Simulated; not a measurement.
# Cl3F2HW: molecular dynamics

Purpose: to follow the molecule's vibrations and see whether its bonds hold. The start is relaxed first. Runs: 40 steps of 4 fs at constant energy (fourth-order Milne integrator), with velocities drawn for 300 K; 40 steps of 3 fs under a Nosé-Hoover thermostat at 100 K; 166 steps of 1 fs at constant energy, with velocities drawn for 400 K.

Program: an electronic-structure code. Level of theory: RHF/def2-SVP. These are calculated values, not measurements.

## 1. The starting structure

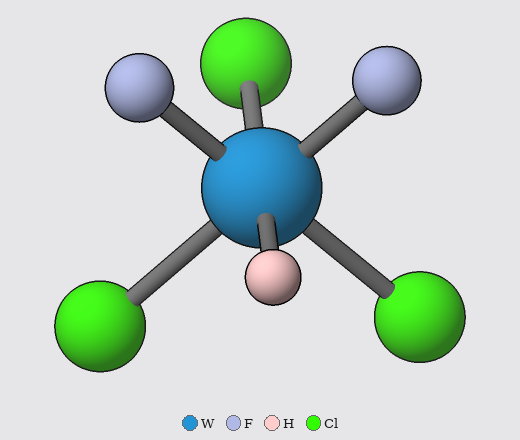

Start, viewed from a chosen angle; tungsten blue, fluorine light blue, hydrogen pink, chlorine green.

As a file:

```xyz
7

W     0.0000    0.0000    0.0000
F     0.0000    0.0000    1.8500
H     1.7200    0.0000    0.0000
Cl    0.0000    2.3900    0.0000
Cl   -2.3900    0.0000    0.0000
F     0.0000   -1.8500    0.0000
Cl    0.0000    0.0000   -2.3900
```

## 2. Preparing the start

The input, input.yaml:

```yaml
crystal:
  periodic: [false, false, false]
  atoms:
    - { symbol: W, position_ang: [0.0, 0.0, 0.0] }
    - { symbol: F, position_ang: [0.0, 0.0, 1.85] }
    - { symbol: H, position_ang: [1.72, 0.0, 0.0] }
    - { symbol: Cl, position_ang: [0.0, 2.39, 0.0] }
    - { symbol: Cl, position_ang: [-2.39, 0.0, 0.0] }
    - { symbol: F, position_ang: [0.0, -1.85, 0.0] }
    - { symbol: Cl, position_ang: [0.0, 0.0, -2.39] }
basis:
  gaussian: { orbitals: def2-SVP }
hamiltonian:
  xc: hf
relax:
  f_tol: 0.02
  max_steps: 40
```

The run is started by

```bash
$ dft run input.yaml --threads 2 --pin off --max-ram 3072MiB --backend cpu --events-out ev --progress --plain --runs-dir out
```

The program printed, cut to the lines that bear on the results:

```text
Warning: RAYON_NUM_THREADS=2 ignored (pool sized by the plan → 2); use --threads N
[...]
Functional definition: HF
[...]
1195 factors; integrals over basis functions are off by at most 2.3e-4 eV
[...]
mean field -44730.54405772 eV, -1643.8171746695 hartree, gradient 1.9e-5 eV, S^2 0.000000; 0 other end points of the search recorded, 0 dependent functions left out
[...]
reference -44730.54405772 eV, -1643.8171746695 hartree; 42, 42 occupied and 77, 77 virtual orbitals, 1195 factors
relax step   1: F+E_penalty+E_count = -44730.54405772 eV  Δ(F+E_penalty+E_count) = +0.000e0 eV  max|allowed force component| = 2.555e0 eV/Å  Δτ_max = 0.0000 Å  (69 SCF iters, accepted)
[...]
relax step   3: F+E_penalty+E_count = -44731.17163270 eV  Δ(F+E_penalty+E_count) = -9.128e-2 eV  max|allowed force component| = 3.148e-1 eV/Å  Δτ_max = 0.0501 Å  (49 SCF iters, accepted)
[...]
relax step   5: F+E_penalty+E_count = -44731.18068458 eV  Δ(F+E_penalty+E_count) = -4.885e-3 eV  max|allowed force component| = 7.252e-1 eV/Å  Δτ_max = 0.1480 Å  (49 SCF iters, accepted)
[...]
relax step   7: F+E_penalty+E_count = -44731.22651671 eV  Δ(F+E_penalty+E_count) = -2.231e-2 eV  max|allowed force component| = 3.282e-1 eV/Å  Δτ_max = 0.1807 Å  (50 SCF iters, accepted)
[...]
relax step   9: F+E_penalty+E_count = -44731.24154608 eV  Δ(F+E_penalty+E_count) = -3.981e-3 eV  max|allowed force component| = 2.246e-2 eV/Å  Δτ_max = 0.0158 Å  (49 SCF iters, accepted)
[...]
relax step  10: F+E_penalty+E_count = -44731.24161800 eV  Δ(F+E_penalty+E_count) = -7.191e-5 eV  max|allowed force component| = 1.207e-2 eV/Å  Δτ_max = 0.0060 Å  (49 SCF iters, accepted)
1195 factors; integrals over basis functions are off by at most 2.7e-4 eV
mean field -44731.24161800 eV, -1643.8428095368 hartree, gradient 2.2e-5 eV, S^2 0.000000; 2 other end points of the search recorded, 0 dependent functions left out
[...]
reference -44731.24161800 eV, -1643.8428095368 hartree; 42, 42 occupied and 77, 77 virtual orbitals, 1195 factors
Total energy: -44731.24161800 eV, -1643.8428095368 hartree
Atom 0 at    -0.158551     0.095649    -0.095649 Å, force     0.011085    -0.011517     0.011517 eV/Å
Atom 1 at     0.021216     0.161096     1.747049 Å, force    -0.005140     0.000933    -0.012066 eV/Å
Atom 2 at     1.476603    -0.153577     0.153577 Å, force    -0.006025     0.001989    -0.001989 eV/Å
Atom 3 at     0.200894     2.334961    -0.093518 Å, force    -0.001075    -0.002810     0.000136 eV/Å
Atom 4 at    -2.432272    -0.244598     0.244598 Å, force     0.007372    -0.000525     0.000525 eV/Å
Atom 5 at     0.021216    -1.747049    -0.161096 Å, force    -0.005140     0.012066    -0.000933 eV/Å
Atom 6 at     0.200893     0.093518    -2.334961 Å, force    -0.001075    -0.000136     0.002810 eV/Å
Dipole moment:     0.127572     0.280122    -0.280122 e Å
```

Wall time 29 s (2 threads of Arm Neoverse V1, shared host); peak memory 0.29 GiB.

Step by step:

```csv
step,energy from step 1 (eV),largest force component (eV/Å)
1,0.0000,2.5550
2,-0.5363,1.8304
3,-0.6276,0.3148
4,-0.6317,0.3259
5,-0.6366,0.7252
6,-0.6602,0.3335
7,-0.6825,0.3282
8,-0.6935,0.1909
9,-0.6975,0.0225
10,-0.6976,0.0121
```

Step 1 is the start.

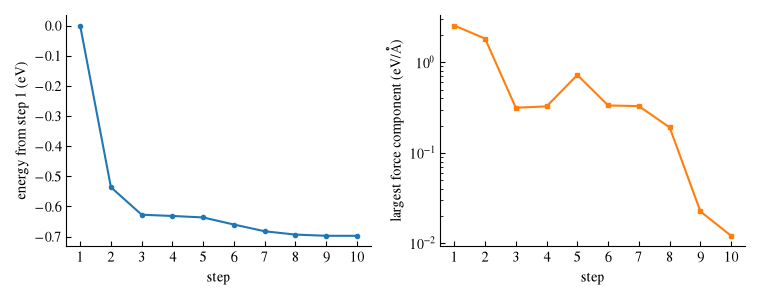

How energy and force went from step to step.

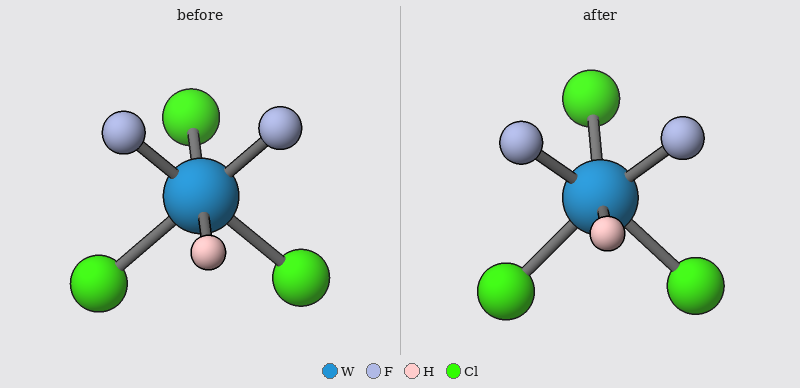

The structure before (left) and after (right), drawn at the same scale.

After: Bond lengths: W1–F2 1.853 Å, W1–H3 1.673 Å, W1–Cl4 2.268 Å, W1–Cl5 2.324 Å, W1–F6 1.853 Å, W1–Cl7 2.268 Å. Angles (14 of 15 angles, heavy atoms first): F2–W1–Cl4 87.1°, F2–W1–Cl5 87.4°, F2–W1–F6 93.5°, F2–W1–Cl7 165.2°, Cl4–W1–Cl5 107.4°, Cl4–W1–F6 165.2°, Cl4–W1–Cl7 88.7°, Cl5–W1–F6 87.4°, Cl5–W1–Cl7 107.4°, F6–W1–Cl7 87.1°, F2–W1–H3 76.2°, H3–W1–Cl4 89.5°, H3–W1–Cl5 155.9°, H3–W1–F6 76.2°.

## 3. Run 1

40 steps of 4 fs at constant energy (fourth-order milne integrator), with velocities drawn for 300 K, from the relaxed start.

The input, input.yaml:

```yaml
crystal:
  periodic: [false, false, false]
  atoms:
    - { symbol: W, position_ang: [-0.158551, 0.095649, -0.095649] }
    - { symbol: F, position_ang: [0.021216, 0.161096, 1.747049] }
    - { symbol: H, position_ang: [1.476603, -0.153577, 0.153577] }
    - { symbol: Cl, position_ang: [0.200894, 2.334961, -0.093518] }
    - { symbol: Cl, position_ang: [-2.432272, -0.244598, 0.244598] }
    - { symbol: F, position_ang: [0.021216, -1.747049, -0.161096] }
    - { symbol: Cl, position_ang: [0.200893, 0.093518, -2.334961] }
basis:
  gaussian: { orbitals: def2-SVP }
hamiltonian:
  xc: hf
md:
  timestep: 4.0
  n_steps: 40
  ensemble: nve_milne
  temperature: 300.0
  initial_velocities: maxwell_boltzmann
  seed: 419361
```

The run is started by

```bash
$ dft run input.yaml --threads 2 --pin off --max-ram 3072MiB --backend cpu --events-out ev --progress --plain --runs-dir out
```

The program printed, cut to the lines that bear on the results:

```text
Warning: RAYON_NUM_THREADS=2 ignored (pool sized by the plan → 2); use --threads N
[...]
[... 1 set-up line as earlier in the session ...]
[...]
1201 factors; integrals over basis functions are off by at most 1.2e-4 eV
[...]
mean field -44731.24168454 eV, -1643.8428119822 hartree, gradient 3.5e-5 eV, S^2 0.000000; 1 other end points of the search recorded, 0 dependent functions left out
[...]
reference -44731.24168454 eV, -1643.8428119822 hartree; 42, 42 occupied and 77, 77 virtual orbitals, 1201 factors
md step     0: t =     0.00 fs  T =   300.0 K  F+E_penalty+E_count = -44731.24168454 eV  E_kin = 0.193890 eV  conserved = -44731.04779454 eV  (80 SCF iters)
[...]
md step    10: t =    40.00 fs  T =  1540.5 K  F+E_penalty+E_count = -44725.61968804 eV  E_kin = 0.995602 eV  conserved = -44724.62408571 eV  (81 SCF iters)
[...]
md step    40: t =   160.00 fs  T = 324226410.7 K  F+E_penalty+E_count = -44700.63328849 eV  E_kin = 209547.527525 eV  conserved = 164846.89423677 eV  (1890 SCF iters)
Total energy: -44700.63328849 eV, -1642.7179741744 hartree
Atom 0 at    10.203542   -12.089123    11.194332 Å, force    -0.000453    -0.000152    -0.000668 eV/Å
Atom 1 at    -1.737608    -0.153583     2.657041 Å, force     0.073804    -0.436676    -5.414542 eV/Å
Atom 2 at -1798.946776  2692.413315 -1653.183765 Å, force     0.000000    -0.000000     0.000000 eV/Å
Atom 3 at     0.634225     2.063070    -0.379697 Å, force    -0.541537    -2.826490    -2.484980 eV/Å
Atom 4 at    -1.675475    -0.318132     0.527485 Å, force    -0.247204     0.288695     5.610854 eV/Å
Atom 5 at    -5.074515   -25.442594   -22.998989 Å, force     0.000327     0.000357     0.000708 eV/Å
Atom 6 at     0.141518    -0.066078    -2.117025 Å, force     0.715062     2.974267     2.288628 eV/Å
Dipole moment:  -370.583453   566.442808  -334.696230 e Å
```

Wall time 12 min (2 threads of Arm Neoverse V1, shared host); peak memory 0.4 GiB.

## 4. Frames and traces

One step in 2; energies are changes from step 0:

```csv
time (fs),T (K),potential energy change (meV/atom),total energy change (meV/atom)
0.0,300,0.0,0.00
8.0,247,11.0,6.14
16.0,206,34.4,25.75
24.0,18889,548.1,2264.39
32.0,2657,752.8,970.41
40.0,1540,803.1,917.67
48.0,1904,876.1,1024.18
56.0,312,840.8,841.96
64.0,5265,794.3,1252.66
72.0,255,798.8,794.57
80.0,3989,341.5,682.07
88.0,18265213,34352.3,1720725.61
96.0,44520236,3675.9,4114137.95
104.0,323531643,4976.7,29876163.16
112.0,324216917,4909.3,29939366.11
120.0,52468316,4657.7,4848954.57
128.0,323538353,4418.4,29876224.33
136.0,324220992,4546.2,29939379.29
144.0,52476437,3776.7,4848823.41
152.0,323555192,3869.3,29877229.99
160.0,324226411,4372.6,29939706.00
```

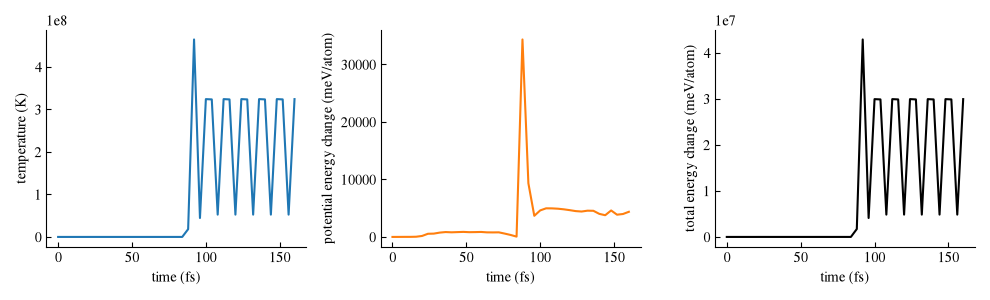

Traces against time; each panel has its own scale.

Bonds that form or break, judged by distance (formed within 1.15 times the sum of covalent radii and held on average over 12 fs, broken when stretched by half; pairs already stretched at the start don't count as bonds):

```csv
time (fs),bond,event
24.0,W1–H3,breaks
96.0,W1–F6,breaks
100.0,W1–Cl4,breaks
100.0,W1–Cl5,breaks
100.0,W1–Cl7,breaks
104.0,W1–F2,breaks
124.0,Cl4–Cl7,forms
144.0,F2–Cl5,forms
```

On run 1: The run blows up, reaching 464571234 K, so it describes no real motion.

## 5. Run 2

40 steps of 3 fs under a Nosé-Hoover thermostat at 100 K, from the relaxed start.

input.yaml: that of step 3 with these lines changed.

```diff
@@ -15,7 +15,8 @@
 md:
-  timestep: 4.0
+  timestep: 3.0
   n_steps: 40
-  ensemble: nve_milne
-  temperature: 300.0
+  ensemble: nvt_nose_hoover
+  temperature: 100.0
   initial_velocities: maxwell_boltzmann
-  seed: 419361
+  seed: 309899
+  nose_hoover: { tau: 50.0, chain_length: 5 }
```

The run is started by

```bash
$ dft run input.yaml --threads 2 --pin off --max-ram 3072MiB --backend cpu --events-out ev --progress --plain --runs-dir out
```

The program printed, cut to the lines that bear on the results:

```text
Warning: RAYON_NUM_THREADS=2 ignored (pool sized by the plan → 2); use --threads N
[...]
[... 1 set-up line as earlier in the session ...]
[...]
1201 factors; integrals over basis functions are off by at most 1.2e-4 eV
[...]
mean field -44731.24168454 eV, -1643.8428119822 hartree, gradient 3.5e-5 eV, S^2 0.000000; 1 other end points of the search recorded, 0 dependent functions left out
[...]
reference -44731.24168454 eV, -1643.8428119822 hartree; 42, 42 occupied and 77, 77 virtual orbitals, 1201 factors
md step     0: t =     0.00 fs  T =   100.0 K  F+E_penalty+E_count = -44731.24168454 eV  E_kin = 0.064630 eV  conserved = -44731.17705454 eV  (80 SCF iters)
[...]
md step    10: t =    30.00 fs  T =    44.6 K  F+E_penalty+E_count = -44731.20076906 eV  E_kin = 0.028827 eV  conserved = -44731.17531341 eV  (48 SCF iters)
[...]
md step    40: t =   120.00 fs  T =   136.8 K  F+E_penalty+E_count = -44731.20959488 eV  E_kin = 0.088443 eV  conserved = -44731.17559745 eV  (46 SCF iters)
Total energy: -44731.20959488 eV, -1643.8416327089 hartree
Atom 0 at    -0.174324     0.095387    -0.095020 Å, force     0.717603    -0.256630     0.077365 eV/Å
Atom 1 at    -0.088599     0.271719     1.748334 Å, force    -0.072416    -0.095422     0.185237 eV/Å
Atom 2 at     1.457808    -0.113575     0.290501 Å, force    -0.416241    -0.020013    -0.185492 eV/Å
Atom 3 at     0.329730     2.302829    -0.107997 Å, force    -0.060691     0.289486    -0.023683 eV/Å
Atom 4 at    -2.422135    -0.330146     0.265323 Å, force    -0.022797     0.031879    -0.089371 eV/Å
Atom 5 at     0.092674    -1.741347    -0.163263 Å, force    -0.049182     0.214968    -0.063699 eV/Å
Atom 6 at     0.164809     0.149080    -2.347890 Å, force    -0.096276    -0.164268     0.099642 eV/Å
Dipole moment:     0.104524     0.244958    -0.261363 e Å
```

Wall time 97 s (2 threads of Arm Neoverse V1, shared host); peak memory 0.29 GiB.

## 6. Frames and traces

One step in 2; energies are changes from step 0:

```csv
time (fs),T (K),potential energy change (meV/atom),conserved energy change (meV/atom)
0.0,100,0.0,0.00
6.0,73,2.6,0.17
12.0,69,3.1,0.17
18.0,78,2.3,0.07
24.0,44,5.8,0.27
30.0,45,5.8,0.25
36.0,62,4.4,0.09
42.0,34,7.5,0.24
48.0,46,6.6,0.12
54.0,63,5.6,0.04
60.0,31,9.5,0.33
66.0,55,7.7,0.25
72.0,79,6.4,0.16
78.0,44,10.6,0.52
84.0,93,6.3,0.14
90.0,77,8.6,0.30
96.0,57,10.8,0.40
102.0,112,5.7,-0.01
108.0,81,9.2,0.32
114.0,97,8.1,0.35
120.0,137,4.6,0.21
```

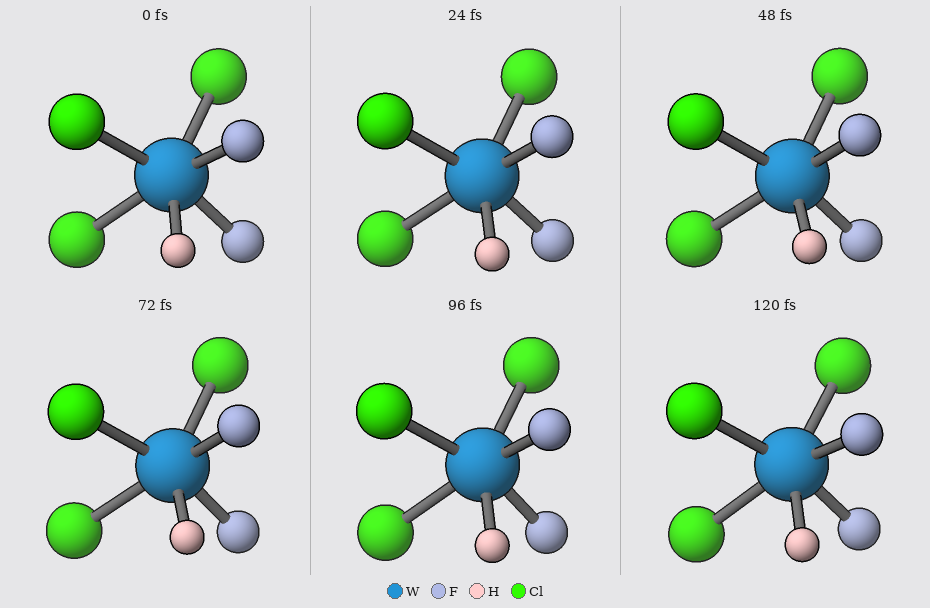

Six frames of the run, seen from a free direction. Sticks join atoms within a bonding distance in each frame.

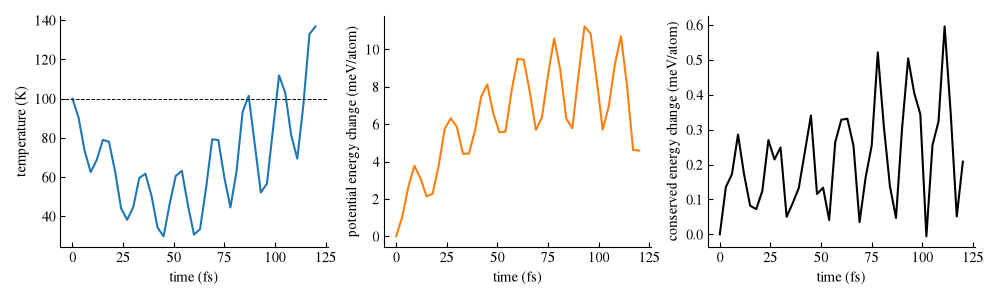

Time series of the run, each on its own scale. The dashed line is the set temperature.

## 7. Positions and forces

Extended XYZ, with forces in eV/Å:

```xyz
7
time_fs=15.0 T=79 dE=0.0150
W    -0.154    0.095   -0.085   -0.193   -0.066   -0.373
F    -0.011    0.178    1.761    0.126    0.054   -0.138
H     1.452   -0.248    0.178    0.170    0.089    0.088
Cl    0.207    2.333   -0.120    0.060    0.038    0.106
Cl   -2.414   -0.262    0.238   -0.131   -0.010    0.002
F    -0.015   -1.753   -0.188   -0.016   -0.046   -0.028
Cl    0.190    0.112   -2.350   -0.016   -0.057    0.343
7
time_fs=30.0 T=45 dE=0.0409
W    -0.150    0.094   -0.078   -0.425   -0.069   -0.665
F    -0.034    0.201    1.765    0.022    0.055    0.110
H     1.456   -0.168    0.261    0.209   -0.291   -0.050
Cl    0.216    2.332   -0.142    0.003    0.011    0.163
Cl   -2.403   -0.279    0.231   -0.270    0.110    0.101
F    -0.049   -1.759   -0.217    0.414    0.296    0.059
Cl    0.178    0.127   -2.347    0.048   -0.113    0.283
7
time_fs=45.0 T=30 dE=0.0569
W    -0.147    0.091   -0.077   -0.631    0.268    0.002
F    -0.051    0.231    1.773    0.252    0.018   -0.263
H     1.416   -0.365    0.209    0.334    0.255    0.201
Cl    0.226    2.333   -0.154    0.106    0.083    0.220
Cl   -2.405   -0.291    0.229   -0.084    0.034   -0.010
F    -0.049   -1.747   -0.244   -0.062   -0.576   -0.016
Cl    0.167    0.137   -2.326    0.085   -0.083   -0.133
7
time_fs=60.0 T=31 dE=0.0664
W    -0.149    0.088   -0.076   -0.570   -0.176   -0.260
F    -0.049    0.269    1.761   -0.068   -0.039    0.244
H     1.450   -0.173    0.303    0.138   -0.362   -0.126
Cl    0.243    2.337   -0.154   -0.036   -0.121    0.159
Cl   -2.413   -0.300    0.226    0.003    0.119    0.112
F    -0.042   -1.771   -0.271    0.390    0.632    0.290
Cl    0.161    0.142   -2.311    0.144   -0.053   -0.419
7
time_fs=75.0 T=60 dE=0.0604
W    -0.155    0.084   -0.076   -0.142    0.428    0.021
F    -0.047    0.307    1.761    0.124   -0.222   -0.183
H     1.429   -0.349    0.205    0.057    0.350    0.207
Cl    0.263    2.334   -0.143    0.035   -0.105    0.060
Cl   -2.422   -0.305    0.229    0.149   -0.039    0.013
F    -0.001   -1.750   -0.274   -0.266   -0.426    0.136
Cl    0.162    0.146   -2.317    0.043    0.015   -0.254
7
time_fs=90.0 T=77 dE=0.0601
W    -0.165    0.083   -0.078    0.484    0.416   -0.417
F    -0.039    0.328    1.753   -0.361   -0.259    0.258
H     1.451   -0.138    0.331   -0.221   -0.249   -0.286
Cl    0.286    2.325   -0.128   -0.082   -0.081   -0.095
Cl   -2.424   -0.312    0.235    0.056    0.029    0.148
F     0.033   -1.751   -0.256    0.145    0.174    0.216
Cl    0.166    0.150   -2.340   -0.021   -0.029    0.176
7
time_fs=105.0 T=103 dE=0.0487
W    -0.172    0.088   -0.084    0.834    0.154   -0.195
F    -0.059    0.318    1.758   -0.020   -0.333   -0.272
H     1.459   -0.222    0.220   -0.364    0.251    0.081
Cl    0.308    2.310   -0.115   -0.018    0.125   -0.092
Cl   -2.422   -0.319    0.249   -0.002   -0.079   -0.006
F     0.073   -1.747   -0.215   -0.281   -0.031    0.057
Cl    0.170    0.152   -2.355   -0.150   -0.087    0.427
7
time_fs=120.0 T=137 dE=0.0321
W    -0.174    0.095   -0.095    0.718   -0.257    0.077
F    -0.089    0.272    1.748   -0.072   -0.095    0.185
H     1.458   -0.114    0.290   -0.416   -0.020   -0.185
Cl    0.330    2.303   -0.108   -0.061    0.289   -0.024
Cl   -2.422   -0.330    0.265   -0.023    0.032   -0.089
F     0.093   -1.741   -0.163   -0.049    0.215   -0.064
Cl    0.165    0.149   -2.348   -0.096   -0.164    0.100
```

Reading of run 2. Against a set 100 K the second half averages 78 K, going from 31 to 137 K over that half. The conserved energy strays from its start by at most 0.60 meV/atom, 9.3 % of the mean kinetic energy, which is poor: the step of 3 fs is too long for the fastest motion. No bond forms or breaks.

## 8. Run 3

166 steps of 1 fs at constant energy, with velocities drawn for 400 K, from the relaxed start. H is given a mass of 3.016 u.

input.yaml: that of step 5 with these lines changed.

```diff
@@ -15,8 +15,8 @@
 md:
-  timestep: 3.0
-  n_steps: 40
-  ensemble: nvt_nose_hoover
-  temperature: 100.0
+  timestep: 1.0
+  n_steps: 166
+  ensemble: nve
+  temperature: 400.0
   initial_velocities: maxwell_boltzmann
-  seed: 309899
-  nose_hoover: { tau: 50.0, chain_length: 5 }
+  seed: 767859
+  masses: [{ species: H, mass: 3.016 }]
```

The run is started by

```bash
$ dft run input.yaml --threads 2 --pin off --max-ram 3072MiB --backend cpu --events-out ev --progress --plain --runs-dir out
```

The program printed, cut to the lines that bear on the results:

```text
Warning: RAYON_NUM_THREADS=2 ignored (pool sized by the plan → 2); use --threads N
[...]
[... 1 set-up line as earlier in the session ...]
[...]
1201 factors; integrals over basis functions are off by at most 1.2e-4 eV
[...]
mean field -44731.24168454 eV, -1643.8428119822 hartree, gradient 3.5e-5 eV, S^2 0.000000; 1 other end points of the search recorded, 0 dependent functions left out
[...]
reference -44731.24168454 eV, -1643.8428119822 hartree; 42, 42 occupied and 77, 77 virtual orbitals, 1201 factors
md step     0: t =     0.00 fs  T =   400.0 K  F+E_penalty+E_count = -44731.24168454 eV  E_kin = 0.258520 eV  conserved = -44730.98316454 eV  (80 SCF iters)
[...]
md step    21: t =    21.00 fs  T =   143.1 K  F+E_penalty+E_count = -44731.07540023 eV  E_kin = 0.092510 eV  conserved = -44730.98288976 eV  (48 SCF iters)
[...]
md step    42: t =    42.00 fs  T =   290.9 K  F+E_penalty+E_count = -44731.17098673 eV  E_kin = 0.188023 eV  conserved = -44730.98296336 eV  (47 SCF iters)
[...]
md step    63: t =    63.00 fs  T =    80.2 K  F+E_penalty+E_count = -44731.03465359 eV  E_kin = 0.051845 eV  conserved = -44730.98280881 eV  (47 SCF iters)
[...]
md step    82: t =    82.00 fs  T =   223.5 K  F+E_penalty+E_count = -44731.12729194 eV  E_kin = 0.144459 eV  conserved = -44730.98283343 eV  (46 SCF iters)
md step    83: t =    83.00 fs  T =   225.9 K  F+E_penalty+E_count = -44731.12885060 eV  E_kin = 0.146010 eV  conserved = -44730.98284096 eV  (46 SCF iters)
```

(Continued in part 2 of 2.)
